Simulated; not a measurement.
**Phonon calculation, with input and output: Ga2AsN**

The run: phonon calculation of Ga2AsN (R3m, 4 atoms in the cell). Method and program: DFT PBEsol, scalar-relativistic, plane waves, PAW.

The run did not end well. It belongs to a series of runs on one base structure; here: phonon dispersion, density of states and thermodynamics.

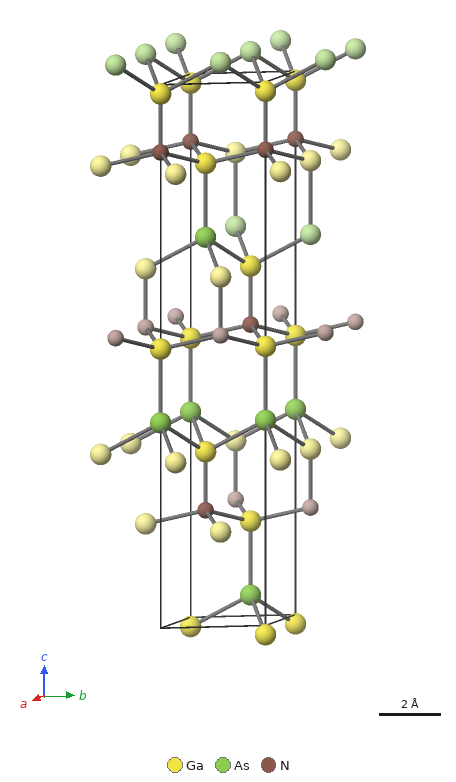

Fig. 1: The structure (ball-and-stick view of the cell 3 times as large as that of the calculation, set on its symmetry axes, seen slightly off an axis; neighbours outside the cell are drawn fainter). An atom can appear more than once, as a periodic image. Near neighbours in the periodic cell (some may lie outside the picture): Ga has 3 As at 2.34 Å and 1 N at 1.95 Å; Ga has 1 As at 2.46 Å and 3 N at 2.13 Å; As has 4 Ga at 2.34 to 2.46 Å; N has 4 Ga at 1.95 to 2.13 Å.

### The input
```yaml
crystal:
  lattice:
    - [1.7861569569, 1.0312381998, 6.0235911112]
    - [-1.7861569569, 1.0312381998, 6.0235911112]
    - [0.0, -2.0624763997, 6.0235911112]
  atoms:
    - { symbol: Ga, position: [-0.0169302778, -0.0169302778, -0.0169302778] }
    - { symbol: Ga, position: [0.5136911687, 0.5136911687, 0.5136911687] }
    - { symbol: As, position: [0.3778033365, 0.3778033365, 0.3778033365] }
    - { symbol: "N", position: [0.8754357725, 0.8754357725, 0.8754357725] }
basis:
  ecutwfc: 420
kpoints:
  mp_grid: { grid: [12, 12, 12] }
hamiltonian:
  xc: pbesol
scf:
  occupations: { method: fermi_dirac, width: 0.15 }
output:
  eigenvalues: true
phonons:
  method: dfpt
  eigenvectors: true
  qmesh: [3, 3, 3]
  temperatures: { t_max: 1000, t_step: 100 }
  qpath:
    path:
      - [[0.0, 0.0, 0.0], [-0.5, -0.5, -0.5], [-0.5, -0.18620627, -0.81379373]]
      - [[-0.18620627, 0.18620627, -0.5], [0.0, 0.0, -0.5], [0.0, 0.0, 0.0], [0.0, 0.34310314, -0.34310314]]
      - [[-0.34310314, 0.0, -0.65689686], [-0.5, 0.0, -0.5], [0.0, 0.0, 0.0]]
    npoints: 8
```

Run on 4 threads of Arm Neoverse V1, 24 GiB of memory available, shared host.

Launch command:
```bash
dft run input.yaml --threads 4 --pin off --max-ram 12288MiB --backend cpu --events-out ev --progress --plain --runs-dir out
```

### Log
```
Warning: phonons: the dynamical matrix that this run interpolates holds no multipole term above the dipole-dipole one, and a site of this crystal is no centre of inversion, so its interpolated transverse optical and acoustic branches and sound speeds can stay off near Gamma, and the density of states and the thermodynamics with them. What a run solves at a wave vector of phonons.qpoints, Gamma apart, where the deck admits one, is free of this, and under fd what a larger phonons.supercell samples
band count auto-derived: 29 (N_el = 46.0; filled up to band 23; 28 by the electrons, moments and atoms)
Engine: dft, aarch64-unknown-linux-gnu
Pseudopotentials: kind: paw
Pseudopotential: Ga, paw, valence charge 13, recommended cutoff 420 eV (normal), Ga.paw
Pseudopotential: As, paw, valence charge 15, recommended cutoff 420 eV (normal), As.paw
Pseudopotential: N, paw, valence charge 5, recommended cutoff 420 eV (normal), N.paw
Functional definition: PBEsol
  exchange = pbesol_x
  correlation = pbesol_c
Crystal: 4 atoms, lattice volume = 66.571 Å³
Basis set: ecut = 420 eV, 1275 PW (Γ), exchange–correlation on 90×90×90 points (8 copies of the dense FFT grid, shifted against one another)
Bands: 29, of which v1, the nominal top of the filled ones, is band 23 counted from 1 (22 counted from 0)
Symmetry: 6 space group operations
k-points: 189 of 1728 (time reversal used)
Non-local potential: Ga, projectors of the file, l = 0: 2, l = 1: 2, l = 2: 3, l = 3: 1
Non-local potential: As, projectors of the file, l = 0: 2, l = 1: 2, l = 2: 3, l = 3: 1
Non-local potential: N, projectors of the file, l = 0: 2, l = 1: 2, l = 2: 1
PAW form: soft (Blöchl's): semilocal exchange-correlation on the pseudo side does not see the compensation charge
PAW frozen core: Ga, regenerated for the run's functional, and the local potential with it (the file was generated under x = pbe(κ = 0.804, μ = 0.2195149727645171), c = pbe(β = 0.06672455060314922))
PAW frozen core: As, regenerated for the run's functional, and the local potential with it (the file was generated under x = pbe(κ = 0.804, μ = 0.2195149727645171), c = pbe(β = 0.06672455060314922))
PAW frozen core: N, regenerated for the run's functional, and the local potential with it (the file was generated under x = pbe(κ = 0.804, μ = 0.2195149727645171), c = pbe(β = 0.06672455060314922))
PAW one-centre angular grid: Ga, 590 points (default); XC on 64 Gauss nodes
PAW one-centre angular grid: As, 590 points (default); XC on 64 Gauss nodes
PAW one-centre angular grid: N, 110 points (default); XC on 64 Gauss nodes
Initial density: superposition of atomic densities (neutral atoms: chi_scale 0, normalization atom), corrected by the library's trained network
Initial wavefunctions: pseudopotential atomic-orbital guess
Functional: x = pbesol(κ = 0.804, μ = 0.12345679012345678), c = pbesol(β = 0.046)
SCF iter   1: F=—  HF=-12678.307368 eV  |F-HF|=—  |Δ(HF+E_count)|=         —  Δρ=1.09e-2  dr2=9.58e-2  ethr=1.77e-3  ⟨swp⟩=5.1  Hψ=24035  notcnv=0
preconditioner: auto → LDOS  [metal: Δε(μ)=0.044 eV  Ē_g=15.543 eV  σ=0.150 eV  W_gap=0.07  n_scr=22 (ndim 8)  ℏωp=27.3 eV  f_vac=0.027  D(μ)=0.52/eV (n_scr^D=2)  β→1.0]
SCF iter   2: F=—  HF=-12678.312073 eV  |F-HF|=—  |Δ(HF+E_count)|=   4.71e-3  Δρ=1.24e-2  dr2=1.14e-1  ethr=2.08e-4  ⟨swp⟩=2.0  Hψ=11501  notcnv=0
SCF iter   3: F=—  HF=-12678.286364 eV  |F-HF|=—  |Δ(HF+E_count)|=   2.57e-2  Δρ=6.70e-4  dr2=3.19e-4  ethr=2.08e-4  ⟨swp⟩=2.0  Hψ=7716  notcnv=0
SCF iter   4: F=—  HF=-12678.286313 eV  |F-HF|=—  |Δ(HF+E_count)|=   5.05e-5  Δρ=1.41e-4  dr2=9.90e-6  ethr=6.94e-7  ⟨swp⟩=2.2  Hψ=9130  notcnv=0
SCF iter   5: F=—  HF=-12678.286305 eV  |F-HF|=—  |Δ(HF+E_count)|=   8.26e-6  Δρ=4.34e-5  dr2=1.15e-6  ethr=2.15e-8  ⟨swp⟩=2.0  Hψ=9847  notcnv=0
SCF iter   6: F=—  HF=-12678.286312 eV  |F-HF|=—  |Δ(HF+E_count)|=   6.68e-6  Δρ=9.04e-6  dr2=8.45e-8  ethr=2.49e-9  ⟨swp⟩=2.0  Hψ=8223  notcnv=0
SCF iter   7: F=—  HF=-12678.286312 eV  |F-HF|=—  |Δ(HF+E_count)|=   1.01e-9  Δρ=2.92e-6  dr2=5.45e-9  ethr=1.84e-10  ⟨swp⟩=2.0  Hψ=9860  notcnv=0
SCF iter   8: F=—  HF=-12678.286312 eV  |F-HF|=—  |Δ(HF+E_count)|=   2.86e-9  Δρ=9.83e-7  dr2=6.87e-10  ethr=1.18e-11  ⟨swp⟩=2.0  Hψ=7954  notcnv=0
SCF iter   9: F=—  HF=-12678.286312 eV  |F-HF|=—  |Δ(HF+E_count)|=  1.36e-10  Δρ=3.12e-7  dr2=3.76e-11  ethr=1.49e-12  ⟨swp⟩=2.6  Hψ=10682  notcnv=0
SCF iter  10: F=-12678.286312 eV  HF=-12678.286312 eV  |F-HF|=0.00e0  |Δ(HF+E_count)|=  5.64e-11  Δρ=7.86e-8  dr2=3.02e-12  ethr=1.00e-12  ⟨swp⟩=5.0  Hψ=23802  notcnv=0
SCF 1 converged in 10 iterations: F = -12678.286312 eV  dr2 = 3.02e-12
  greatest PAW one-centre occupation: 0.999 electrons in one spin orbital (limit 2), on the As atom at site 2 (counted from 0), in its partial waves of l = 2
Initial density: read from a saved state, or passed on in memory by an earlier SCF of this step, an earlier step, the calling program or the single point that the run made first
iter 1 solved again at ethr=1.25e-8 eV; its pass at ethr=3.10e-3 eV (dr2=5.75e-6 eV) is discarded
SCF iter   1: F=—  HF=-12678.286305 eV  |F-HF|=—  |Δ(HF+E_count)|=         —  Δρ=2.34e-7  dr2=3.73e-11  ethr=1.25e-8  ⟨swp⟩=2.3  Hψ=36220  notcnv=0
eigensolver tolerance schedule: the retry pair's looser diagonalisation over-reported the residual by 154335.07 of it (diagonalisation noise at 1.65 of the residual, at the tolerance the schedule requests for it); recorded, not acted on — ethr = c·dr2/N_el stays at c = 1.0e-1
preconditioner: auto → LDOS  [metal: Δε(μ)=0.044 eV  Ē_g=15.566 eV  σ=0.150 eV  W_gap=0.07  n_scr=22 (ndim 8)  ℏωp=27.3 eV  f_vac=0.023  D(μ)=0.55/eV (n_scr^D=2)  β→1.0]
SCF iter   2: F=—  HF=-12678.286312 eV  |F-HF|=—  |Δ(HF+E_count)|=   7.06e-6  Δρ=3.14e-7  dr2=9.40e-11  ethr=1.00e-12  ⟨swp⟩=3.0  Hψ=13410  notcnv=0
SCF iter   3: F=—  HF=-12678.286312 eV  |F-HF|=—  |Δ(HF+E_count)|=  8.37e-11  Δρ=1.39e-7  dr2=1.10e-11  ethr=1.00e-12  ⟨swp⟩=2.0  Hψ=6717  notcnv=0
SCF iter   4: F=-12678.286312 eV  HF=-12678.286312 eV  |F-HF|=5.46e-12  |Δ(HF+E_count)|=  1.82e-12  Δρ=8.24e-8  dr2=5.25e-12  ethr=1.00e-12  ⟨swp⟩=3.2  Hψ=11800  notcnv=0
SCF 2 converged in 4 iterations: F = -12678.286312 eV  dr2 = 5.25e-12
phonons: the bands overlap, so this run is a metal and interpolates without the dipole-dipole term. If the crystal is really an insulator or semiconductor, its LO-TO splitting is missing
NSCF: frozen V_eff on 189 k-points
NSCF: frozen V_eff on 476 k-points
DFPT response loops at q = (0, 0, 0) (fractional): preconditioner auto → Kerker (q_TF=auto, 2.565 Å⁻¹) (partly filled bands, converged f_vac=0.023); β = 1.00, the filter's whole step (`scf.mixing.beta` (0.50) is not read by the response loops under this deck's `scf.mixing.preconditioner`; to damp them name `kerker` or `kerker_dos`, under which they read `scf.mixing.beta`, and type it under 1.00, their step now; both keys bind the ground state too); Broyden in place of MSR1
NSCF: frozen V_eff on 1872 k-points
DFPT response loops at q = (0, 0, 0.3333333333333333) (fractional): mixed as the last ones told, above
NSCF: frozen V_eff on 3456 k-points
DFPT response loops at q = (0, 0.3333333333333333, 0.3333333333333333) (fractional): mixed as the last ones told, above
NSCF: frozen V_eff on 3456 k-points
DFPT response loops at q = (0, 0.3333333333333333, -0.33333333333333337) (fractional): mixed as the last ones told, above
NSCF: frozen V_eff on 1872 k-points
DFPT response loops at q = (0.3333333333333333, 0.3333333333333333, 0.3333333333333333) (fractional): mixed as the last ones told, above
NSCF: frozen V_eff on 1872 k-points
DFPT response loops at q = (0.3333333333333333, 0.3333333333333333, -0.33333333333333337) (fractional): mixed as the last ones told, above
```

### What the run reported

```tsv
quantity	value
outcome	stopped at the time limit
space group (tolerance 0.01 Å)	R3m (160)
wall time	1.7 h (CPU time 6.7 h)
peak memory	7.7 GiB
```

### Diagnosis

The run was cut off by its time limit, so the output is incomplete. Results for this metal are sensitive to the k-point mesh.
